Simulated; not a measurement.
# Scatterers in a linear Cu chain, part 4 of 6

Wanted: T(E), conductance and thermopower of the chain with each of a few defects.

DFT PBEsol, plane waves, PAW; relaxation of a chain's period (the session's first sound run).

So far, conductance of the junction (G₀): step 5 (transmission, 15 atoms, spin collinear) 0.479. Also conductance of the lead as this run defines it (G₀): step 3 (the perfect wire) 1.11.

### 7. Relaxation of the scattering region, 14 atoms, spin collinear

This step: DFT PBEsol, plane waves, PAW; relaxation of a junction in a chain, ends held.

System of this step: linear Cu chain, N placed at the side, top site. The cell holds 14 atoms: 13 Cu and 1 N. Its edges and angles: a = 7.500 Å, b = 7.500 Å, c = 29.319 Å, α = 90.0°, β = 90.0°, γ = 90.0°. Regions: held atoms, 7 atoms (7 Cu); free atoms, 7 atoms (6 Cu and 1 N). Vacuum lies along a and b. The structure's axis is c.

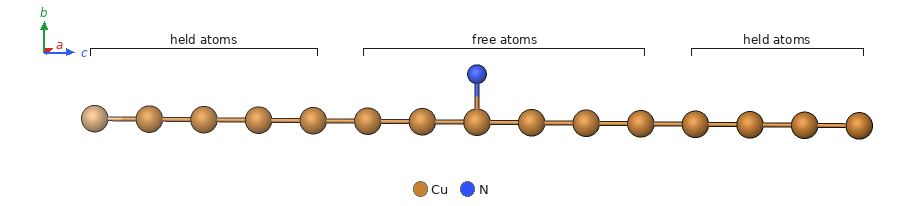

The cell of this step (copper orange, nitrogen blue). Some periodic images of atoms are drawn too.

7 atoms at the defect are free to relax, while 7 stay where the perfect chain has them, so that the ends still repeat as a lead.

Contents of input.yaml:

```yaml
crystal:
  lattice:
    - [7.5, 0.0, 0.0]
    - [0.0, 7.5, 0.0]
    - [0.0, 0.0, 29.318799029]
  atoms:
    - { symbol: Cu, position: [0.5, 0.5, 0.0] }
    - { symbol: Cu, position: [0.5, 0.5, 0.076923077] }
    - { symbol: Cu, position: [0.5, 0.5, 0.153846154] }
    - { symbol: Cu, position: [0.5, 0.5, 0.230769231] }
    - { symbol: Cu, position: [0.5, 0.5, 0.307692308] }
    - { symbol: Cu, position: [0.5, 0.5, 0.384615385] }
    - { symbol: Cu, position: [0.5, 0.5, 0.461538462] }
    - { symbol: Cu, position: [0.5, 0.5, 0.538461538] }
    - { symbol: Cu, position: [0.5, 0.5, 0.615384615] }
    - { symbol: Cu, position: [0.5, 0.5, 0.692307692] }
    - { symbol: Cu, position: [0.5, 0.5, 0.769230769] }
    - { symbol: Cu, position: [0.5, 0.5, 0.846153846] }
    - { symbol: Cu, position: [0.5, 0.5, 0.923076923] }
    - { symbol: "N", position: [0.5, 0.762546667, 0.461538462], spin: 0.3 }
magnetization:
  spin_polarized: true
kpoints:
  mp_grid: { grid: [1, 1, 3] }
scf:
  occupations: { method: fermi_dirac, width: 0.05 }
hamiltonian:
  xc: pbesol
relax:
  constraints: [{ sites: [0, 1, 2, 3, 10, 11, 12] }]
  f_tol: 0.03
  max_steps: 40
```

Command:

```console
$ dft run input.yaml --threads 4 --pin off --max-ram 8192MiB --backend cpu --events-out ev --progress --plain --runs-dir out
```

Numbers of over 12 decimals in the logs are rounded to 6 here.

The log of the run:

```text
Warning: crystal.symmetry: narrowed to the stabiliser of the relax constraints — unitary ops 4 → 2; lowered at sites 3, 9 (the operations that carried what is held of a site onto what its image site leaves free; the constrained walk keeps no symmetry that its constraints do not admit)
[...]
Crystal: 14 atoms, lattice volume = 1649.182 Å³
Basis set: ecut = 420 eV, 32305 PW (Γ), exchange–correlation on 108×108×400 points (8 copies of the dense FFT grid, shifted against one another)
Bands: 152, of which v1, the nominal top of the filled ones, is band 126 counted from 1 (125 counted from 0)
Symmetry: 2 space group operations
k-points: 2 of 3 (time reversal used)
[...]
Starting moments: Σ|m| = 0.3 μB on 1 of 14 sites
[...]
SCF iter   1: F=—  HF=-86005.783103 eV  |F-HF|=—  |Δ(HF+E_count)|=         —  Δρ=3.83e-2 (↑3.72e-2 ↓3.83e-2)  dr2=8.78e1  dr2_m=2.93e-2  M=0.055 μB ∫|m|=0.126 μB  β_m=0.30  ethr=3.10e-3  ⟨swp⟩=7.0  Hψ=2517  notcnv=0  defer=18
[...]
SCF iter  18: F=-85997.931487 eV  HF=-85997.931499 eV  |F-HF|=1.13e-5  |Δ(HF+E_count)|=   4.74e-6  Δρ=1.66e-5 (↑1.66e-5 ↓1.66e-5)  dr2=9.58e-6  dr2_m=8.45e-7  M=1.603 μB ∫|m|=2.720 μB  ethr=8.93e-9  ⟨swp⟩=2.0  Hψ=1792  notcnv=0
SCF 1 converged in 18 iterations: F = -85997.931487 eV  dr2 = 9.58e-6
[...]
relax step   1: F+E_penalty+E_count = -85997.93148749 eV  Δ(F+E_penalty+E_count) = +0.000e0 eV  max|allowed force component| = 3.033e0 eV/Å  Δτ_max = 0.0000 Å  (18 SCF iters, dr2 threshold 2.25e-5 eV, accepted)
[...]
SCF iter  20: F=-85998.435847 eV  HF=-85998.435863 eV  |F-HF|=1.56e-5  |Δ(HF+E_count)|=   3.50e-6  Δρ=2.43e-5 (↑2.43e-5 ↓1.13e-5)  dr2=1.73e-5  dr2_m=3.73e-6  M=1.408 μB ∫|m|=2.386 μB  ethr=2.63e-9  ⟨swp⟩=1.0  Hψ=1675  notcnv=0
SCF 2 converged in 20 iterations: F = -85998.435847 eV  dr2 = 1.73e-5
[...]
relax step   2: F+E_penalty+E_count = -85998.43584692 eV  Δ(F+E_penalty+E_count) = -5.044e-1 eV  max|allowed force component| = 2.783e0 eV/Å  Δτ_max = 0.1938 Å  (20 SCF iters, dr2 threshold 1.00e-4 eV, accepted)
SCF iter   1: F=—  HF=-85998.720721 eV  |F-HF|=—  |Δ(HF+E_count)|=         —  Δρ=5.08e-3 (↑3.50e-3 ↓5.08e-3)  dr2=2.96e-1  dr2_m=1.93e-1  M=1.316 μB ∫|m|=2.246 μB  β_m=0.30  ethr=1.59e-3  ⟨swp⟩=4.0  Hψ=1333  notcnv=0  defer=57
[...]
SCF iter  24: F=-85998.893785 eV  HF=-85998.893785 eV  |F-HF|=4.04e-7  |Δ(HF+E_count)|=   5.31e-6  Δρ=1.53e-5 (↑1.27e-5 ↓1.53e-5)  dr2=5.64e-6  dr2_m=2.25e-6  M=1.386 μB ∫|m|=2.004 μB  ethr=6.12e-9  ⟨swp⟩=1.0  Hψ=1214  notcnv=0
SCF 3 converged in 24 iterations: F = -85998.893785 eV  dr2 = 5.64e-6
relax step   3: F+E_penalty+E_count = -85998.89378522 eV  Δ(F+E_penalty+E_count) = -4.579e-1 eV  max|allowed force component| = 2.182e0 eV/Å  Δτ_max = 0.1978 Å  (24 SCF iters, dr2 threshold 1.00e-4 eV, accepted)
[... from here on, the SCF cycles and remarks between the steps are left out ...]
relax step   4: F+E_penalty+E_count = -85999.37656577 eV  Δ(F+E_penalty+E_count) = -4.828e-1 eV  max|allowed force component| = 1.453e0 eV/Å  Δτ_max = 0.1997 Å  (12 SCF iters, dr2 threshold 1.00e-4 eV, accepted)
relax step   5: F+E_penalty+E_count = -85999.83586646 eV  Δ(F+E_penalty+E_count) = -4.593e-1 eV  max|allowed force component| = 9.974e-1 eV/Å  Δτ_max = 0.1937 Å  (13 SCF iters, dr2 threshold 1.00e-4 eV, accepted)
relax step   6: F+E_penalty+E_count = -86000.20707656 eV  Δ(F+E_penalty+E_count) = -3.712e-1 eV  max|allowed force component| = 1.105e0 eV/Å  Δτ_max = 0.1883 Å  (11 SCF iters, dr2 threshold 1.00e-4 eV, accepted)
relax step   7: F+E_penalty+E_count = -86000.81217577 eV  Δ(F+E_penalty+E_count) = -6.051e-1 eV  max|allowed force component| = 7.760e-1 eV/Å  Δτ_max = 0.1981 Å  (12 SCF iters, dr2 threshold 1.00e-4 eV, accepted)
relax step   8: F+E_penalty+E_count = -86000.92916500 eV  Δ(F+E_penalty+E_count) = -1.170e-1 eV  max|allowed force component| = 5.659e-1 eV/Å  Δτ_max = 0.2000 Å  (15 SCF iters, dr2 threshold 1.00e-4 eV, accepted)
relax step   9: F+E_penalty+E_count = -86001.05777051 eV  Δ(F+E_penalty+E_count) = -1.286e-1 eV  max|allowed force component| = 1.111e-1 eV/Å  Δτ_max = 0.2000 Å  (16 SCF iters, dr2 threshold 1.00e-4 eV, accepted)
relax step  10: F+E_penalty+E_count = -86001.07229917 eV  Δ(F+E_penalty+E_count) = -1.453e-2 eV  max|allowed force component| = 3.145e-2 eV/Å  Δτ_max = 0.1517 Å  (20 SCF iters, accepted)
relax step  11: F+E_penalty+E_count = -86001.07984575 eV  Δ(F+E_penalty+E_count) = -7.547e-3 eV  max|allowed force component| = 5.456e-2 eV/Å  Δτ_max = 0.1952 Å  (35 SCF iters, accepted)
relax step  12: F+E_penalty+E_count = -86001.08045545 eV  Δ(F+E_penalty+E_count) = -6.097e-4 eV  max|allowed force component| = 4.955e-2 eV/Å  Δτ_max = 0.1219 Å  (34 SCF iters, accepted)
relax step  13: F+E_penalty+E_count = -86001.08123788 eV  Δ(F+E_penalty+E_count) = -7.824e-4 eV  max|allowed force component| = 2.792e-2 eV/Å  Δτ_max = 0.0599 Å  (21 SCF iters, dr2 threshold 2.02e-6 eV, accepted)
relax step  14: F+E_penalty+E_count = -86001.08123899 eV  Δ(F+E_penalty+E_count) = -1.104e-6 eV  max|allowed force component| = 2.813e-2 eV/Å  Δτ_max = 0.0000 Å  (15 SCF iters, accepted)
SCF iter   1: F=—  HF=-86001.085781 eV  |F-HF|=—  |Δ(HF+E_count)|=         —  Δρ=8.75e-4 (↑4.63e-4 ↓8.75e-4)  dr2=1.71e-2  dr2_m=2.10e-3  M=1.316 μB ∫|m|=1.523 μB  β_m=0.30  ethr=3.80e-5  ⟨swp⟩=3.0  Hψ=1104  notcnv=0  defer=62
[...]
SCF iter  27: F=-86001.082010 eV  HF=-86001.082010 eV  |F-HF|=1.88e-9  |Δ(HF+E_count)|=   9.05e-9  Δρ=7.06e-7 (↑6.85e-7 ↓7.06e-7)  dr2=3.78e-8  dr2_m=1.01e-9  M=1.310 μB ∫|m|=1.517 μB  ethr=7.00e-12  ⟨swp⟩=1.0  Hψ=1446  notcnv=0
SCF 15 converged in 27 iterations: F = -86001.082010 eV  dr2 = 3.78e-8
relax step  15: F+E_penalty+E_count = -86001.08200994 eV  Δ(F+E_penalty+E_count) = -7.709e-4 eV  max|allowed force component| = 1.808e-2 eV/Å  Δτ_max = 0.0394 Å  (27 SCF iters, accepted)
SCF converged after 27 iterations
Magnetization: 1.3103 μB (126.6552 up, 125.3448 down)
Absolute magnetization: 1.5213 μB (∫|ρ↑−ρ↓|, with the PAW one-centre terms)
[...]
Per-site moments (μB) at R_I (Å): [(0.016750, 0.930308), (0.017502, 0.930308), (0.022248, 0.930308), (0.00918582, 0.930308), (0.050494, 1.003247), (0.159406, 0.749205), (0.105904, 0.732250), (0.155599, 0.749674), (0.042789, 1.002300), (0.00445846, 1.015620), (0.022606, 0.930308), (0.015476, 0.930308), (0.017229, 0.930308), (0.381671, 0.732250)]
Free energy (F): -86001.082010 eV
[...]
Internal energy: -86000.933337 eV  (E = F + TS)
E sigma→0 (E₀):  -86001.007674 eV
Entropy (-TS):   -0.148673 eV (-10.619 meV/atom)
Fermi energy:    -3.157527 eV
[...]
--- Forces (eV/Å), atoms counted from 1 ---
  atom   1  Cu     0.00000000    -0.00331344     0.06229312
  atom   2  Cu     0.00000000    -0.01208731    -0.06729626
  atom   3  Cu     0.00000000    -0.00573650     0.09799882
  atom   4  Cu     0.00000000     0.02239412     0.78422558
  atom   5  Cu     0.00000000     0.00084038     0.00107980
  atom   6  Cu     0.00000000    -0.00107946    -0.01807700
  atom   7  Cu     0.00000000    -0.00938604     0.00005144
  atom   8  Cu     0.00000000    -0.00601903     0.00387714
  atom   9  Cu     0.00000000     0.00018282    -0.00614463
  atom  10  Cu     0.00000000     0.00033645    -0.00138193
  atom  11  Cu     0.00000000    -0.01277494    -0.82561735
  atom  12  Cu     0.00000000     0.00775758     0.00500735
  atom  13  Cu     0.00000000     0.00387812    -0.05079964
  atom  14  N      0.00000000     0.01497601     0.01476724
  max |Σ_I F_I| component: 3.12e-5 eV/Å
--- Relaxed structure (15 steps of the walk, 15 accepted, 0 SCFs on fresh bases) ---
  F+E_penalty+E_count = -86001.08200994 eV   max|allowed force component| = 1.808e-2 eV/Å
  atoms:
    - { symbol: Cu, position: [0.5, 0.5, 7.142856246953956e-11] }
    - { symbol: Cu, position: [0.5, 0.5, 0.076923] }
    - { symbol: Cu, position: [0.5, 0.5, 0.153846] }
    - { symbol: Cu, position: [0.5, 0.5, 0.230769] }
    - { symbol: Cu, position: [0.5, 0.450482, 0.315664] }
    - { symbol: Cu, position: [0.5, 0.501977, 0.397565] }
    - { symbol: Cu, position: [0.5, 0.285524, 0.460359] }
    - { symbol: Cu, position: [0.5, 0.509923, 0.521206] }
    - { symbol: Cu, position: [0.5, 0.450291, 0.602666] }
    - { symbol: Cu, position: [0.5, 0.513731, 0.685060] }
    - { symbol: Cu, position: [0.5, 0.5, 0.769231] }
    - { symbol: Cu, position: [0.5, 0.5, 0.846154] }
    - { symbol: Cu, position: [0.5, 0.5, 0.923077] }
    - { symbol: N, position: [0.5, 0.522175, 0.459298] }
```

The job ended after 8.7 min (4 threads of Intel Xeon Platinum 8488C (Sapphire Rapids), shared host; peak memory 4 GiB).

Step by step:

```csv
step,energy less that of the first step (eV),largest force component (eV/Å)
1,0.0000,3.0334
2,-0.5044,2.7833
3,-0.9623,2.1817
4,-1.4451,1.4525
5,-1.9044,0.9974
6,-2.2756,1.1052
7,-2.8807,0.7760
8,-2.9977,0.5659
9,-3.1263,0.1111
10,-3.1408,0.0314
11,-3.1484,0.0546
12,-3.1490,0.0495
13,-3.1498,0.0279
14,-3.1498,0.0281
15,-3.1505,0.0181
```

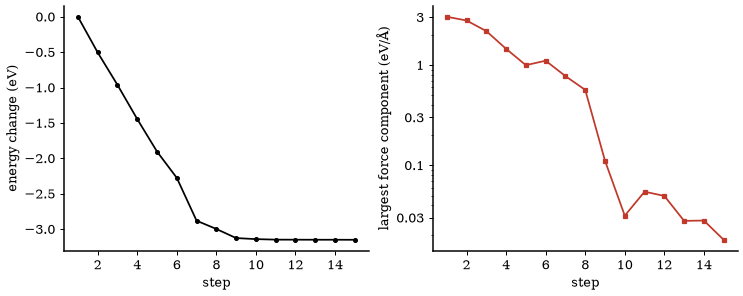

Energy and largest force along the relaxation.

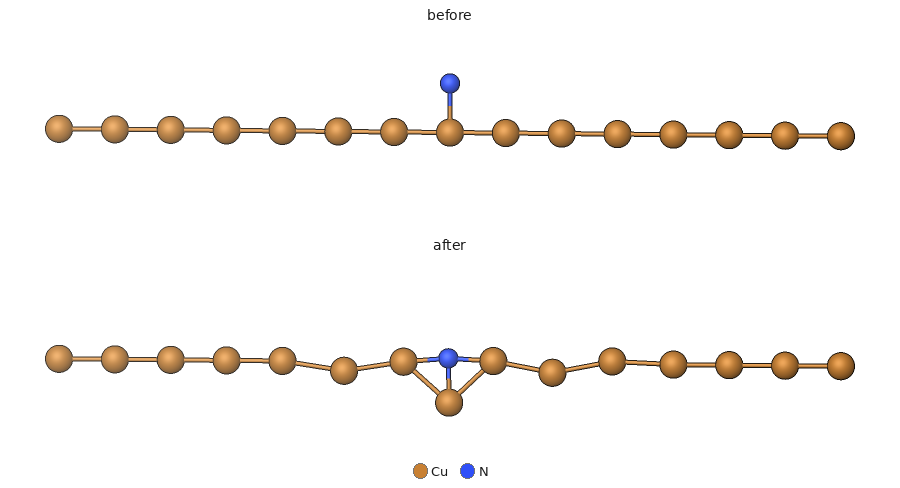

Before and after, at one scale.

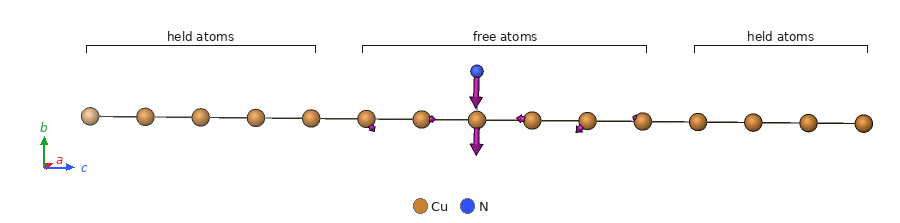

Displacements in the relaxation, scaled; the longest in the cell stands for 1.80 Å. Some periodic images of atoms are drawn too.

The atoms that moved most (Å):

```csv
atom,dx,dy,dz,length
N14,0.000,-1.803,-0.066,1.804
Cu7,0.000,-1.609,-0.035,1.609
Cu9,0.000,-0.373,-0.373,0.527
Cu8,0.000,0.074,-0.506,0.511
Cu5,0.000,-0.371,0.234,0.439
Cu6,0.000,0.015,0.380,0.380
Cu10,0.000,0.103,-0.212,0.236
```

Final coordinates:

```
Cu N
1.0
     7.50000    0.00000    0.00000
     0.00000    7.50000    0.00000
     0.00000    0.00000   29.31880
Cu N
13 1
Direct
  0.50000 0.50000 0.00000
  0.50000 0.50000 0.07692
  0.50000 0.50000 0.15385
  0.50000 0.50000 0.23077
  0.50000 0.45048 0.31566
  0.50000 0.50198 0.39757
  0.50000 0.28552 0.46036
  0.50000 0.50992 0.52121
  0.50000 0.45029 0.60267
  0.50000 0.51373 0.68506
  0.50000 0.50000 0.76923
  0.50000 0.50000 0.84615
  0.50000 0.50000 0.92308
  0.50000 0.52217 0.45930
```

This step gave:

| Item | Value |
| --- | --- |
| energy at zero smearing | -86001.0077 eV |
| total moment | 1.310 μB |
| absolute moment | 1.521 μB |

Site moment by atom:

```csv
atom,site moment (μB)
Cu1,0.017
Cu2,0.018
Cu3,0.022
Cu4,0.009
Cu5,0.050
Cu6,0.159
Cu7,0.106
Cu8,0.156
Cu9,0.043
Cu10,0.004
Cu11,0.023
Cu12,0.015
Cu13,0.017
N14,0.382
```

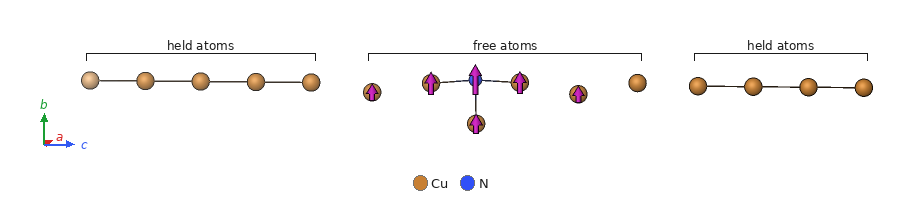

Site moment as arrows, the longest 0.382 μB. Up and down stand for the sign. Arrows give size and sign along the axis of quantisation, drawn up and down the page. Each arrow also spans its atom, so small moments look longer than they are. Some periodic images of atoms are drawn too.

The largest force component on a free atom ends at 0.018 eV/Å, under the limit of 0.03. N ends nearest to Cu at 1.78 Å, Cu at 1.82 Å and Cu at 1.82 Å; its sphere holds +0.38 μB. 3 atoms of the wire itself, hydrogen apart, moved by over 0.45 Å, up to 1.61 Å.

[end of part 4 of 6]

[Logs are printed without paths, hosts, clocks, repeated set-up lines and the standing remarks that a program may print on its own settings, such as how far it seeks lower states.]

[Hosts, paths, dates, database ids (printed as entryN), source tags and the programs' standing remarks are cut or masked in the printed files.]
